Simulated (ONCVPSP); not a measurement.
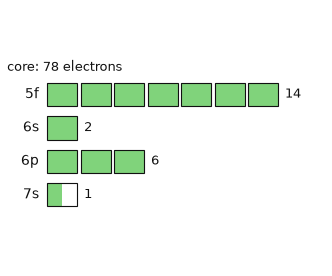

The valence shells of the reference configuration: a box for each of the 2l + 1 orbitals, shaded by the share of the shell that is filled, with the electron count at the right.

## Pseudopotential generation for Lr

System: lawrencium (Lr, Z = 103), core [Xe] 4f14 5d10, reference valence 5f14 6s2 6p6 7s1 (an ion of charge +2), valence charge 25.
Method: ONCV potential, PBEsol, scalar-relativistic, made with ONCVPSP 4.0.1.

### The input
```
# ATOM AND REFERENCE CONFIGURATION
# atsym  z   nc   nv     iexc    psfile
  Lr 103.00   13    4  -116133      upf
#
#   n    l    f
    1    0    2.00
    2    0    2.00
    2    1    6.00
    3    0    2.00
    3    1    6.00
    3    2   10.00
    4    0    2.00
    4    1    6.00
    4    2   10.00
    4    3   14.00
    5    0    2.00
    5    1    6.00
    5    2   10.00
    5    3   14.00
    6    0    2.00
    6    1    6.00
    7    0    1.00
#
# PSEUDOPOTENTIAL AND OPTIMIZATION
# lmax
    3
#
#   l,   rc,      ep,       ncon, nbas, qcut
    0    1.80    0.00    4    8    5.30
    1    2.40    0.00    4    7    6.60
    2    2.45    0.31    5    9    3.70
    3    1.05    0.00    3    8   13.30
#
# LOCAL POTENTIAL
# lloc, lpopt,  rc(5),   dvloc0
    4    5    0.80    3.00
#
# VANDERBILT-KLEINMAN-BYLANDER PROJECTORs
# l, nproj, debl
    0    2    1.30
    1    2    0.80
    2    2    1.10
    3    2    1.10
#
# MODEL CORE CHARGE
# icmod, fcfact, rcfact
    3    4.00    1.10
#
# LOG DERIVATIVE ANALYSIS
# epsh1, epsh2, depsh
   -5.00    5.00    0.04
#
# OUTPUT GRID
# rlmax, drl
    6.00    0.01
#
# TEST CONFIGURATIONS
# ncnf
    4
# nvcnf
#   n    l    f
    5
    5    3   14.00
    6    0    2.00
    6    1    6.00
    7    0    2.00
    7    1    1.00
#
    4
    5    3   14.00
    6    0    2.00
    6    1    6.00
    7    0    2.00
#
    4
    5    3   14.00
    6    0    2.00
    6    1    6.00
    7    0    0.00
#
    6
    5    3   14.00
    6    0    2.00
    6    1    6.00
    7    0    1.00
    6    2    1.00
    7    1    1.00
#
```

Hardware: 1 CPU thread, shared host.

Run as:
```bash
oncvpsp.x < Lr.dat > Lr.out
```

### Log (extracts)
```
ONCVPSP  (Optimized Norm-Conservinng Vanderbilt PSeudopotential)
scalar-relativistic version 4.0.1

#   n    l    f        energy (Ha)
    1    0    2.00    -5.6711223E+03
    2    0    2.00    -1.1100995E+03
    2    1    6.00    -8.7611097E+02
    3    0    2.00    -2.9036583E+02
    3    1    6.00    -2.2712970E+02
    3    2   10.00    -1.8238636E+02
    4    0    2.00    -7.9062751E+01
    4    1    6.00    -5.8553746E+01
    4    2   10.00    -4.1504070E+01
    4    3   14.00    -2.4593332E+01
    5    0    2.00    -1.8972029E+01
    5    1    6.00    -1.2337344E+01
    5    2   10.00    -6.4115122E+00
    5    3   14.00    -1.0386426E+00
    6    0    2.00    -3.2242069E+00
    6    1    6.00    -1.7005065E+00
    7    0    1.00    -6.7087381E-01

Reference configufation results
  iterations    30
  all-electron total energy (Ha)   -3.75399090D+04

Begin loop to  construct optimized pseudo wave functions
and semi-local pseudopoentials for all angular momenta

Calculating optimized projector #   1

 for l=   0

    Fraction of norm inside rc  0.941053
    Optimizing pswf for qcut=   5.29 a_B^-1,  ecut=  14.02 Ha
    Residual kinetic energy error=  5.46D-04 Ha

    Energy error per electron        Cutoff
         Ha          eV             Ha
         0.01000     0.27211        9.60
         0.00100     0.02721       13.29
         0.00010     0.00272       46.58
         0.00001     0.00027       58.89

Calculating optimized projector #   2

 for l=   0

    Fraction of norm inside rc  0.080450
    Optimizing pswf for qcut=   5.29 a_B^-1,  ecut=  14.02 Ha
    Residual kinetic energy error=  5.29D-04 Ha

    Energy error per electron        Cutoff
         Ha          eV             Ha
         0.01000     0.27211        8.71
         0.00100     0.02721       13.11
         0.00010     0.00272       26.17
         0.00001     0.00027       64.16

WARNING wellstate: moderately localized bound state found for n= 7 l=  1
WARNING scattering state with energy  0.05000000
WARNING will be used for the first projector

   Wellstate for l =  1  n =  8
     eigenvalue =   0.0500
     asymptotic potential =   0.5500
     half-point radius =  6.7017

Calculating optimized projector #   1

 for l=   1

    Fraction of norm inside rc  0.947088
    Optimizing pswf for qcut=   6.60 a_B^-1,  ecut=  21.81 Ha
    Residual kinetic energy error=  4.53D-08 Ha

    Energy error per electron        Cutoff
         Ha          eV             Ha
         0.01000     0.27211        5.70
         0.00100     0.02721        7.31
         0.00010     0.00272       12.06
         0.00001     0.00027       15.64

Calculating optimized projector #   2

 for l=   1

    Fraction of norm inside rc  0.079248
    Optimizing pswf for qcut=   6.60 a_B^-1,  ecut=  21.81 Ha
    Residual kinetic energy error=  1.11D-07 Ha

    Energy error per electron        Cutoff
         Ha          eV             Ha
         0.01000     0.27211        4.72
         0.00100     0.02721        6.94
         0.00010     0.00272       13.89
         0.00001     0.00027       17.26

WARNING wellstate: moderately localized bound state found for n= 6 l=  2
WARNING scattering state with energy  0.05000000
WARNING will be used for the first projector

   Wellstate for l =  2  n =  7
     eigenvalue =   0.0500
     asymptotic potential =   0.5500
     half-point radius =  4.7854

   Wellstate for l =  2  n =  8
     eigenvalue =   1.1500
     asymptotic potential =   1.6500
     half-point radius =  4.4573

Calculating optimized projector #   1

 for l=   2

    Fraction of norm inside rc  0.176829
    Optimizing pswf for qcut=   3.69 a_B^-1,  ecut=   6.82 Ha
    Residual kinetic energy error=  2.15D-03 Ha

    Energy error per electron        Cutoff
         Ha          eV             Ha
         0.01000     0.27211        5.42
         0.00100     0.02721        7.60
         0.00010     0.00272       27.10
         0.00001     0.00027       48.00

Calculating optimized projector #   2

 for l=   2

    Fraction of norm inside rc  0.116535
    Optimizing pswf for qcut=   3.69 a_B^-1,  ecut=   6.82 Ha
    Residual kinetic energy error=  4.96D-03 Ha

    Energy error per electron        Cutoff
         Ha          eV             Ha
         0.01000     0.27211        6.16
         0.00100     0.02721        8.28
         0.00010     0.00272       13.89
         0.00001     0.00027       22.93

   Wellstate for l =  3  n =  6
     eigenvalue =   0.0614
     asymptotic potential =   0.5614
     half-point radius =  5.0543

Calculating optimized projector #   1

 for l=   3

    Fraction of norm inside rc  0.640797
    Optimizing pswf for qcut=  13.29 a_B^-1,  ecut=  88.28 Ha
    Residual kinetic energy error=  1.11D-04 Ha

    Energy error per electron        Cutoff
         Ha          eV             Ha
         0.01000     0.27211       68.11
         0.00100     0.02721       78.96
         0.00010     0.00272       89.90
         0.00001     0.00027      288.87

Calculating optimized projector #   2

 for l=   3

    Fraction of norm inside rc  0.021382
    Optimizing pswf for qcut=  13.29 a_B^-1,  ecut=  88.28 Ha
    Residual kinetic energy error=  6.28D-06 Ha

    Energy error per electron        Cutoff
         Ha          eV             Ha
         0.01000     0.27211       48.73
         0.00100     0.02721       64.93
         0.00010     0.00272       76.83
         0.00001     0.00027       86.40

Construct Vanderbilt / Kleinmman-Bylander projectors

B matrix Hermiticity error, ll=   0
   1   2    4.3966E-04

  Orthonormal projector coefficients  2.8064E+01  2.2729E+00

B matrix Hermiticity error, ll=   1
   1   2   -1.6068E-04

  Orthonormal projector coefficients  1.7314E+01  9.0356E-01

B matrix Hermiticity error, ll=   2
   1   2    6.1791E-05

  Orthonormal projector coefficients  1.1410E+01  1.7230E+00

B matrix Hermiticity error, ll=   3
   1   2    1.5349E-04

  Orthonormal projector coefficients  1.1415E+01 -5.7507E+00

Model core correction analysis
  based on d2Exc/dn_idn_j

d2excae - all-electron derivatives

   -1.614199D-02   -1.434132D-02   -1.015963D-02   -2.294640D-03
   -1.434121D-02   -2.106701D-02   -1.677025D-02   -2.030052D-03
   -1.015948D-02   -1.677016D-02   -2.019600D-02   -6.391828D-03
   -2.293633D-03   -2.028940D-03   -6.386895D-03   -4.382757D-02

d2excps - pseudofunction derivatives with no core correction

   -2.731501D-02   -2.180806D-02   -1.433350D-02   -3.073841D-03
   -2.180796D-02   -2.341728D-02   -1.742628D-02   -2.458438D-03
   -1.433345D-02   -1.742612D-02   -1.967480D-02   -6.562646D-03
   -3.072843D-03   -2.456955D-03   -6.557684D-03   -4.392514D-02

rms 2nd derivative error    4.179483E-03

rmatch, rhocmatch    0.8092   33.5008

Teter function model core charge with specified parameters

d2excps - pseudofunction derivatives with core correction

   -2.273911D-02   -1.900365D-02   -1.341409D-02   -2.709875D-03
   -1.900363D-02   -2.008426D-02   -1.680930D-02   -2.000161D-03
   -1.341400D-02   -1.680923D-02   -1.951169D-02   -6.476888D-03
   -2.708866D-03   -1.999035D-03   -6.471927D-03   -4.386238D-02

rms 2nd derivative error    2.621789E-03

Pseudoatom total energy -228.647135

Diagnostic tests using Vanderbilt-Kleinman-Bylander pseudopotentials
  1 or more projectors used as specified by nproj input data

   l    rcore       rmatch      e in        delta e   norm test  slope test

   0   1.8038626   1.8586317  -3.2242069   0.0000020   1.0002285   1.0002215
   0   1.8038626   1.8586317  -0.6708738   0.0000058   1.0000529   1.0000454

   1   2.4038453   2.4768313  -1.7005065   0.0000005   1.0001402   1.0001398
   1   2.4038453   2.4768313   0.0500000   0.0000107   1.0001685   1.0001685

   2   2.4620589   2.5368124   0.0500000   0.0000064   1.0001957   1.0001957
   2   2.4620589   2.5368124   1.1500000   0.0000239   1.0001947   1.0001947

   3   1.0528953   1.0848635  -1.0386426  -0.0001564   1.0003479   1.0001528
   3   1.0528953   1.0848635   0.0613574  -0.0002443   1.0006127   1.0006127

 Testing for bound ghosts
   n   l    E NL Schr. Eq   E Basis Diag.   E Cutoff

       0                      -20.406771     81.30  WARNING - GHOST(-)
   1   0       -3.224205       -3.224198     81.30
   2   0       -0.670868       -0.648166     81.30

       1                      -10.656938     38.87  WARNING - GHOST(-)
   2   1       -1.700506       -1.700481     38.87

       2                       -0.788571     76.70  WARNING - GHOST(-)
       2                       -0.569830     76.70  WARNING - GHOST(-)
       2                       -0.126676     76.70  WARNING - GHOST(-)

   4   3       -1.038799       -1.032769    350.47

 Testing for highly-localized positive-energy ghosts
       l    <radius>/rc     E Basis Diag.   E Cutoff

       0        0.918675        4.775739     81.30  WARNING - GHOST(+)

Test configuration 0

   n   l     f        eae           eps        diff
   1   0  2.0000-5671.12230704
   2   0  2.0000-1110.09952159
   2   1  6.0000 -876.11097024
   3   0  2.0000 -290.36583168
   3   1  6.0000 -227.12969572
   3   2 10.0000 -182.38636491
   4   0  2.0000  -79.06275089
   4   1  6.0000  -58.55374607
   4   2 10.0000  -41.50406984
   4   3 14.0000  -24.59333162
   5   0  2.0000  -18.97202873
   5   1  6.0000  -12.33734378
   5   2 10.0000   -6.41151219
   5   3 14.0000   -1.03864261   -1.03879898   -1.56D-04
   6   0  2.0000   -3.22420688   -3.22420491    1.96D-06
   6   1  6.0000   -1.70050655   -1.70050603    5.12D-07
   7   0  1.0000   -0.67087381   -0.67086804    5.77D-06

    Total energies and differences
      AE_ref= -3.75399090D+04  AE_tst= -3.75399090D+04  dif=  0.00D+00
      PS_ref= -2.28647135D+02  PS_tst= -2.28647135D+02  dif=  3.41D-13
      PSP excitation error= -3.41D-13

Test configuration 1

   n   l     f        eae           eps        diff
   1   0  2.0000-5670.60742063
   2   0  2.0000-1109.58616449
   2   1  6.0000 -875.59761247
   3   0  2.0000 -289.85374694
   3   1  6.0000 -226.61763441
   3   2 10.0000 -181.87427930
   4   0  2.0000  -78.55068301
   4   1  6.0000  -58.04167870
   4   2 10.0000  -40.99202696
   4   3 14.0000  -24.08139846
   5   0  2.0000  -18.46017761
   5   1  6.0000  -11.82536879
   5   2 10.0000   -5.89935931
   5   3 14.0000   -0.52706277   -0.52690569    1.57D-04
   6   0  2.0000   -2.71176895   -2.71173639    3.26D-05
   6   1  6.0000   -1.19160435   -1.19171509   -1.11D-04
   7   0  2.0000   -0.24285202   -0.24284878    3.24D-06
   7   1  1.0000   -0.06972197   -0.06972696   -4.99D-06

    Total energies and differences
      AE_ref= -3.75399090D+04  AE_tst= -3.75405961D+04  dif= -6.87D-01
      PS_ref= -2.28647135D+02  PS_tst= -2.29334640D+02  dif= -6.88D-01
      PSP excitation error=  4.34D-04

Test configuration 2

   n   l     f        eae           eps        diff
   1   0  2.0000-5670.80692208
   2   0  2.0000-1109.78541090
   2   1  6.0000 -875.79687952
   3   0  2.0000 -290.05273457
   3   1  6.0000 -226.81661932
   3   2 10.0000 -182.07326696
   4   0  2.0000  -78.74961482
   4   1  6.0000  -58.24060817
   4   2 10.0000  -41.19095139
   4   3 14.0000  -24.28030671
   5   0  2.0000  -18.65902710
   5   1  6.0000  -12.02423061
   5   2 10.0000   -6.09823648
   5   3 14.0000   -0.72579274   -0.72569173    1.01D-04
   6   0  2.0000   -2.91038690   -2.91039952   -1.26D-05
   6   1  6.0000   -1.39002793   -1.39026684   -2.39D-04
   7   0  2.0000   -0.42337427   -0.42336934    4.92D-06

    Total energies and differences
      AE_ref= -3.75399090D+04  AE_tst= -3.75404545D+04  dif= -5.45D-01
      PS_ref= -2.28647135D+02  PS_tst= -2.29192929D+02  dif= -5.46D-01
      PSP excitation error=  3.31D-04

Test configuration 3

   n   l     f        eae           eps        diff
   1   0  2.0000-5671.46867180
   2   0  2.0000-1110.44401149
   2   1  6.0000 -876.45542946
   3   0  2.0000 -290.70883785
   3   1  6.0000 -227.47267118
   3   2 10.0000 -182.72937192
   4   0  2.0000  -79.40581207
   4   1  6.0000  -58.89680898
   4   2 10.0000  -41.84710394
   4   3 14.0000  -24.93622933
   5   0  2.0000  -19.31488632
   5   1  6.0000  -12.68035838
   5   2 10.0000   -6.75475139
   5   3 14.0000   -1.38104162   -1.38158859   -5.47D-04
   6   0  2.0000   -3.56784194   -3.56783307    8.87D-06
   6   1  6.0000   -2.03847874   -2.03812495    3.54D-04

    Total energies and differences
      AE_ref= -3.75399090D+04  AE_tst= -3.75391083D+04  dif=  8.01D-01
      PS_ref= -2.28647135D+02  PS_tst= -2.27845935D+02  dif=  8.01D-01
      PSP excitation error= -4.79D-04

Test configuration 4

psatom: WARNING lschvkbb convergence error n,l,iter=   3   2   2
ea(ii),et,emin,emax -5.706586E-01 -6.277245E-01 -6.277245E-01 -6.277245E-01
run_config: WARNING for fully non-local PS atom, stg. 2
 WARNING no output for configuration 5
```

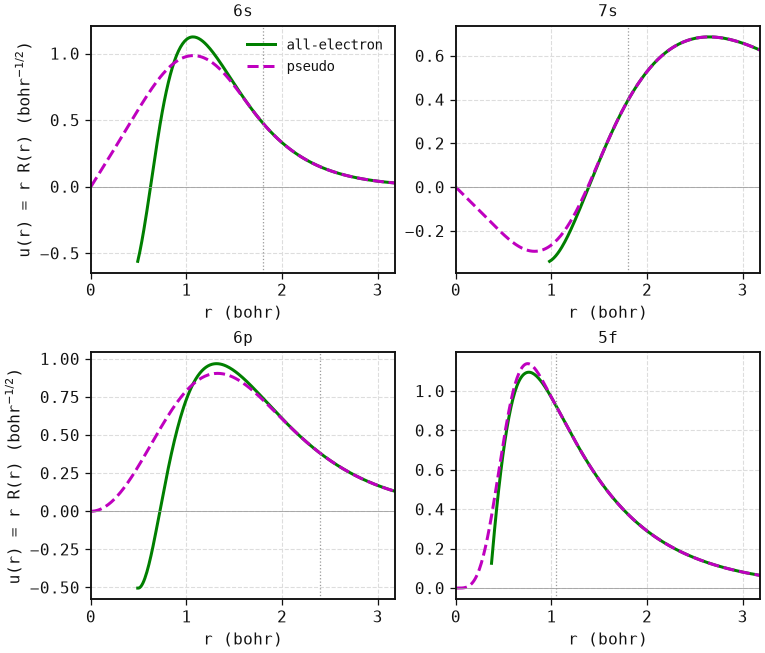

All-electron valence functions (solid) with their pseudo partners (dashed). Dotted lines mark the matching radii. The innermost oscillations of some all-electron curves aren't drawn. Pseudo-waves: 6s has no node; 7s has a node at about 1.4 bohr; 6p has no node; 5f has no node. A node in 7s is expected, since a lower shell of the same l is also in the valence and the two must stay orthogonal.

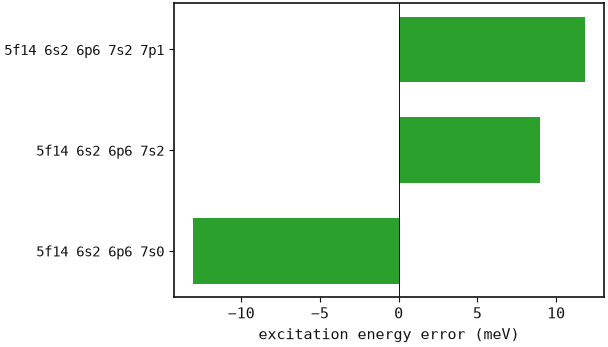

Errors, all-electron minus pseudo, of the energies of valence configurations relative to the unpolarised reference 5f14 6s2 6p6 7s1. Not all tests gave a result: 1 of 4 tests not solved.

- Worst configuration: 5f14 6s2 6p6 7s0 (charge +3): the error is -13 meV on an all-electron energy of +21.79 eV relative to the reference, or 0.06 %.
- Errors in meV: 5f14 6s2 6p6 7s2 7p1: +12; 5f14 6s2 6p6 7s2: +9.0; 5f14 6s2 6p6 7s0: -13. The potential isn't sound: its ghost test gives GHOST(-) flagged for s at -555.3 eV, p at -290.0 eV, d at -21.5 eV, d at -15.5 eV, d at -3.4 eV; GHOST(+) flagged for s at 130.0 eV.

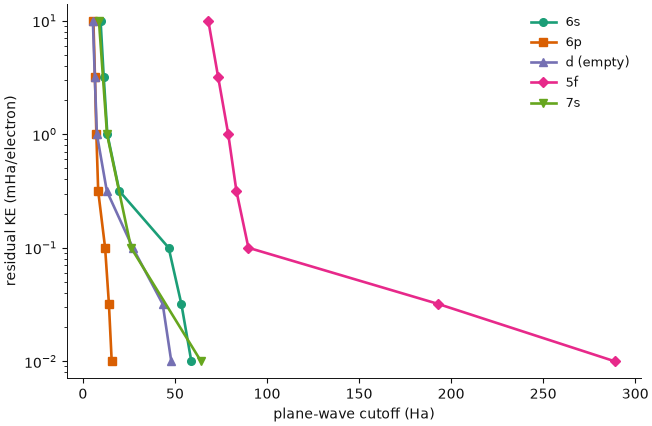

Residual kinetic energy of the pseudo-waves (the first of each channel, and further valence shells) beyond the plane-wave cutoff, as the generator prints it.

- Cutoffs for the occupied states: 79 Ha for 1 mHa and 90 Ha for 0.1 mHa per electron. The first is set by 5f.
- Cutoffs for 1 mHa per electron: 5f: 79 Ha; 6s: 13 Ha; 7s: 13 Ha; d (empty): 7.6 Ha; 6p: 7.3 Ha.
- Hardest wave at 1 mHa per electron: 5f, with rc = 1.05 bohr and qcut = 13.3 1/bohr. The optimisation minimises, but can't always remove, the kinetic energy above qcut²/2 = 88.4 Ha, and a larger rc would as a rule soften the wave at some cost in transferability.

### Key numbers

- outcome: generated, with a ghost state
- cutoffs needed: 79 Ha and 90 Ha (the cutoffs at which the residual kinetic energy of the hardest occupied pseudo-wave falls to 1 and 0.1 mHa per electron)
- ghost test: GHOST(-) flagged for s at -555.3 eV, p at -290.0 eV, d at -21.5 eV, d at -15.5 eV, d at -3.4 eV; GHOST(+) flagged for s at 130.0 eV
- configuration tests: 1 of 4 tests not solved
- rms error of d²Exc/dni dnj: 4.18 mHa without and 2.62 mHa with the model core
- largest excitation error among the tests solved: -13 meV (all-electron minus pseudo) for 5f14 6s2 6p6 7s0
- range over which the phases arctan(r R′/R) at the test radius agree within 0.05 rad (a looser test near the poles than one of phase shifts): s: up to about 4.1 Ha; p: up to about 4.4 Ha; f: over the whole range computed; d: not judged, the stored energies step over a narrow level
- wall time: 6.1 s

### Notes

The potential has a bound ghost state, so it can't be used as it stands. Warnings of the program, in the generation or the tests: wellstate: moderately localized bound state found for n= 6 l= 2; wellstate: moderately localized bound state found for n= 7 l= 1; psatom: WARNING lschvkbb convergence error n,l,iter= 3 2 2.
